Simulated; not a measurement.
# 6-layer 1T-CaCl2 (AA) in a perpendicular field, part 3 of 3

Wanted: the out-of-plane response of the 6-layer 1T-CaCl2 (AA). A positive field points along +c.

Plane-wave DFT, PBE-D3(BJ), built-in PAW.

So far. Step 5 (Single point, field -0.1 V/Å): The dipole is -0.169 e·Å, and the gap 4.529 eV. Step 6 (Atoms held, field 0.2 V/Å): The dipole is 0.337 e·Å, and the gap 3.483 eV.

### Step 7. Atoms held, field 0.3 V/Å

input.yaml reads:

```yaml
crystal:
  lattice:
    - [4.0772767177, 0.0, 0.0]
    - [-2.0386383589, 3.5310252158, 0.0]
    - [0.0, 0.0, 49.534344715]
  atoms:
    - { symbol: Cl, position: [0.6666666667, 0.3333333333, 0.1816921179] }
    - { symbol: Ca, position: [0.0, 0.0, 0.210249188] }
    - { symbol: Cl, position: [0.3333333333, 0.6666666667, 0.238640875] }
    - { symbol: Cl, position: [0.6666666667, 0.3333333333, 0.2979275402] }
    - { symbol: Ca, position: [0.0, 0.0, 0.3262881167] }
    - { symbol: Cl, position: [0.3333333333, 0.6666666667, 0.3546422807] }
    - { symbol: Cl, position: [0.6666666667, 0.3333333333, 0.4137429612] }
    - { symbol: Ca, position: [0.0, 0.0, 0.4420935949] }
    - { symbol: Cl, position: [0.3333333333, 0.6666666667, 0.4704419264] }
    - { symbol: Cl, position: [0.6666666667, 0.3333333333, 0.5295580736] }
    - { symbol: Ca, position: [0.0, 0.0, 0.5579064051] }
    - { symbol: Cl, position: [0.3333333333, 0.6666666667, 0.5862570388] }
    - { symbol: Cl, position: [0.6666666667, 0.3333333333, 0.6453577193] }
    - { symbol: Ca, position: [0.0, 0.0, 0.6737118833] }
    - { symbol: Cl, position: [0.3333333333, 0.6666666667, 0.7020724598] }
    - { symbol: Cl, position: [0.6666666667, 0.3333333333, 0.761359125] }
    - { symbol: Ca, position: [0.0, 0.0, 0.789750812] }
    - { symbol: Cl, position: [0.3333333333, 0.6666666667, 0.8183078821] }
kpoints:
  mp_grid: { grid: [12, 12, 1] }
  band_path:
    path: [[0, 0, 0], [0.5, 0, 0], [0.33333333, 0.33333333, 0], [0, 0, 0]]
    npoints: 16
hamiltonian:
  xc: pbe
  dispersion: d3bj
scf:
  occupations: { method: fermi_dirac, width: 0.02585 }
  convergence: { dr2_threshold: 1.0e-10 }
efield:
  axis: 3
  dipole_correction: true
  ramp_position: 0.97
  ramp_width: 0.06
  amplitude: 0.3
output:
  write_potential: true
  write_density: true
  volumetric_format: npy
```

On the command line:

```sh
$ dft run input.yaml --threads 4 --pin off --max-ram 16384MiB --backend cpu --events-out ev --progress --plain --runs-dir out
```

Numbers of over 12 decimals in the logs are rounded to 6 here.

The log of the run:

```text
[...]
Crystal: 18 atoms, lattice volume = 713.144 Å³
Basis set: ecut = 420 eV, 13881 PW (Γ)
Bands: 90, of which v1, the nominal top of the filled ones, is band 72 counted from 1 (71 counted from 0)
Symmetry: 6 space group operations
k-points: 19 of 144 (time reversal used)
[...]
k-point 0: bands = [... 68 lower, -0.4584, 0.1635, 0.1635, 0.2432, 3.0410, 3.4094, 3.4094, 3.7601, ... 14 higher]
  k-point 1: bands = [... 68 lower, -0.3987, 0.0539, 0.1330, 0.2743, 3.1772, 3.3596, 3.4854, 3.8112, ... 14 higher]
  k-point 2: bands = [... 68 lower, -0.3966, -0.1476, 0.0516, 0.2976, 3.1458, 3.6140, 3.6932, 3.7991, ... 14 higher]
  k-point 18: bands = [... 68 lower, -0.6986, -0.3630, -0.2516, -0.0942, 3.6251, 3.8663, 3.8749, 4.2899, ... 14 higher]
[key lines of the parts left out:]
SCF converged after 11 iterations
Free energy (F): -23901.896345 eV
Fermi energy:    1.515493 eV
Dipole field:    D = 0.128416 V/Å  (p = 0.506097 e·Å, saw-weighted, corrected)
```

Run time: 2.3 min. Hardware: 4 threads of Arm Neoverse V1, shared host; peak memory 2.6 GiB.

The dipole is 0.506 e·Å, and the gap 2.391 eV.

### Step 8. Response, atoms held

This step: plane-wave DFT, PBE-D3(BJ), built-in PAW; response to a field along the normal, atoms held.

The dipoles give the slope, and the difference of two potentials shows where the field is screened.

Numbers from this step:

```
equivalent conductor thickness p/(ε₀AE) : 21.20 Å
distance between the outer atoms        : 31.53 Å
```

The dipole of the cell by applied field:

| applied field (V/Å) | dipole of the cell (e·Å) |
| --- | --- |
| -0.100 | -0.169 |
| 0.000 | 0 |
| 0.100 | 0.169 |
| 0.200 | 0.337 |
| 0.300 | 0.506 |

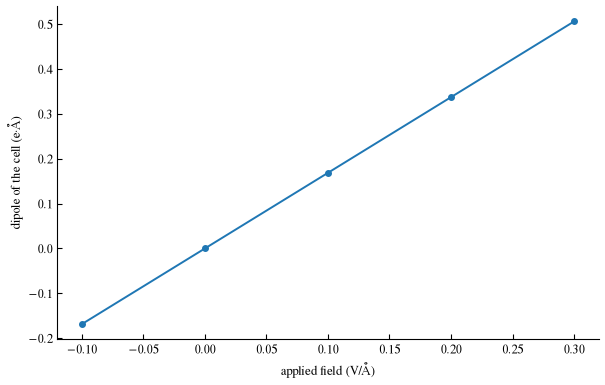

Dipole of the cell against applied field.

The local field over applied field oscillates, so the rows of the table below give means over windows of 5.71 Å about each position, cut where the curve ends. Its maxima inside the range that stand out by 2 % of the span (Å: value): 13.3: 0.497, 19.0: 0.495, 24.8: 0.496, 30.5: 0.495, 36.2: 0.497. Its minima: 10.5: 0.284, 16.2: 0.286, 22.0: 0.286, 27.7: 0.286, 33.4: 0.286, 39.2: 0.284.

Local field over the applied field, running mean. From the potentials at -0.1 and 0.1 V/Å; running mean over 2.8 Å. Local field over applied field against z; means over each step:

| z (Å) | local field over applied field |
| --- | --- |
| 6.98 | 0.755 |
| 12.69 | 0.388 |
| 18.40 | 0.388 |
| 24.11 | 0.388 |
| 29.82 | 0.388 |
| 35.53 | 0.389 |
| 41.24 | 0.593 |

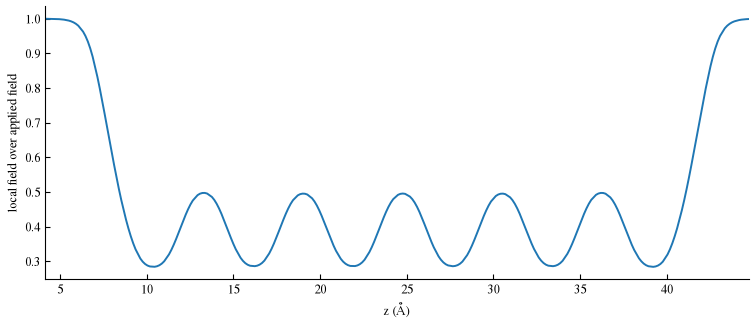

Local field over applied field against z.

The induced electron density oscillates, so the rows of the table below give means over windows of 2.89 Å about each position, cut where the curve ends. Its maxima inside the range that stand out by 2 % of the span (Å: e/Å³ per V/Å): 8.1: 0.00332, 11.0: 0.00102, 14.0: 0.00288, 16.8: 0.00101, 19.7: 0.00287, 22.6: 9.8e-4, 25.5: 0.00289, 28.2: 1.0e-3, 31.2: 0.00288, 34.0: 0.00101, 37.0: 0.00286, 39.8: 0.00108. Its minima: 9.8: -0.00108, 12.5: -0.00286, 15.5: -0.00101, 18.3: -0.00288, 21.3: -1.0e-3, 24.1: -0.00289, 27.0: -9.8e-4, 29.9: -0.00287, 32.7: -0.00101, 35.5: -0.00288, 38.5: -0.00102, 41.4: -0.00332.

Electrons, planar mean, per unit field. Table of induced electron density by z; means over each step:

| z (Å) | induced electron density (e/Å³ per V/Å) |
| --- | --- |
| 5.57 | 9.9e-5 |
| 8.46 | 0.00123 |
| 11.35 | -5.6e-4 |
| 14.24 | 5.4e-4 |
| 17.13 | -5.7e-4 |
| 20.02 | 5.5e-4 |
| 22.91 | -5.9e-4 |
| 25.80 | 5.7e-4 |
| 28.69 | -6.2e-4 |
| 31.58 | 6.1e-4 |
| 34.47 | -6.4e-4 |
| 37.36 | 6.3e-4 |
| 40.25 | -7.4e-4 |
| 43.14 | -5.2e-4 |

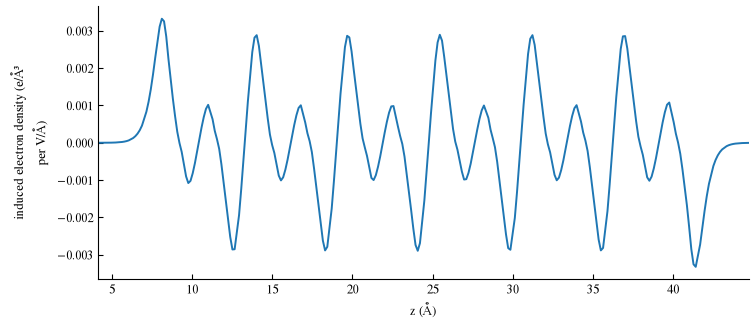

Induced electron density against z.

The smaller of the gaps on the path and on the k-mesh, counted as 0 under 0.03 eV; in a wide-gap layer a fall can come from a state in the tilted vacuum. Table of gap by applied field:

| applied field (V/Å) | gap (eV) |
| --- | --- |
| -0.100 | 4.53 |
| 0.000 | 5.27 |
| 0.100 | 4.53 |
| 0.200 | 3.48 |
| 0.300 | 2.39 |

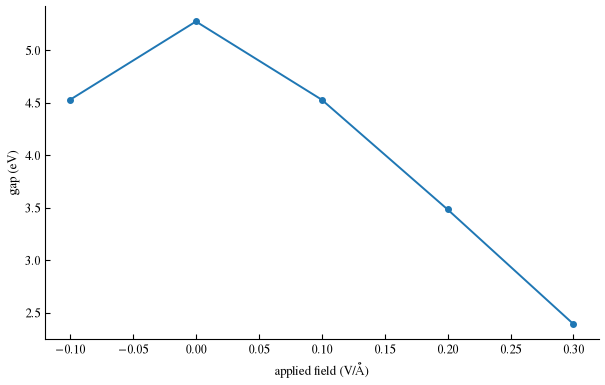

Gap, plotted against applied field.

By hand: between -0.1 and 0.1 V/Å the dipole changes by 0.3373 e·Å, a slope of 1.687 e·Å²/V. A perfect conductor of thickness t has p = ε₀AEt, so t = 180.95 × 1.687 / 14.397 = 21.20 Å (e/ε₀ = 180.95 V·Å, A in Å²).

The induced dipole is that of a conductor 21.20 Å thick.

### Step 9. Outcome

```
gap without field                          : 5.27 eV
ionisation energy, upper face              : 7.86 eV
electron affinity, upper face              : 2.58 eV
equivalent conductor thickness, atoms held : 21.2 Å
```

In words: The induced dipole equals that of a perfect conductor 21.20 Å thick, while the outer atoms lie 31.53 Å apart; an out-of-plane ε follows only once a thickness t is chosen, by 1 − 1/ε = 21.20 Å / t. The gap goes from 5.27 eV to 2.39 eV at 0.3 V/Å. In a field the lowest empty level of a wide-gap layer can be a state in the vacuum, whose place depends on the cell. With the field reversed the gap is 4.53 eV at -0.1 V/Å. Semilocal functionals give gaps that are too small, and excitons are not included. Atoms moved by up to 1.7 Å in the relaxation, so the end structure is to be read from its coordinates and not from the name.

[Logs are printed without paths, hosts, clocks, repeated set-up lines and the standing remarks that a program may print on its own settings, such as how far it seeks lower states.]

[Hosts, paths, dates, database ids (printed as entryN), source tags and the programs' standing remarks are cut or masked in the printed files.]

[Maps of the electrostatic potential energy from the program leave out the sawtooth potential of an applied field or a dipole correction, so their vacuum need not be flat; planar profiles and work functions include it.]
